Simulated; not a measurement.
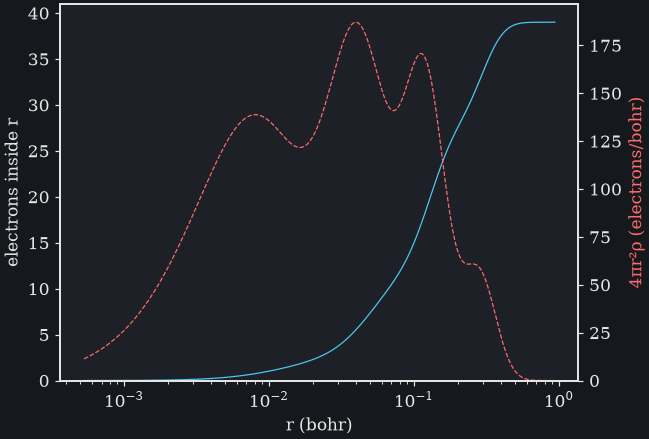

System: the americium ion Am⁵⁶⁺, configuration [Kr] 4d3 (high spin). Theory: scalar-relativistic Kohn-Sham, PBE, spin-polarised, spherical densities, finite nucleus (computed with the in-house radial solver).

The plot shows the number of electrons inside radius r (solid) and the radial density 4πr²ρ (dashed).

### What does the plot show?

The count levels off at 39 electrons. Half of them lie within 0.127 bohr, 90 % within 0.329 bohr and 99 % within 0.478 bohr. The radial density has minima at 0.0164, 0.0726 and 0.239 bohr, where the count stands at 1.8, 10.8 and 29.9; these part the shells that the density resolves.

Run time: the run behind this took 0.19 s (wall time) on one thread (processor not recorded).
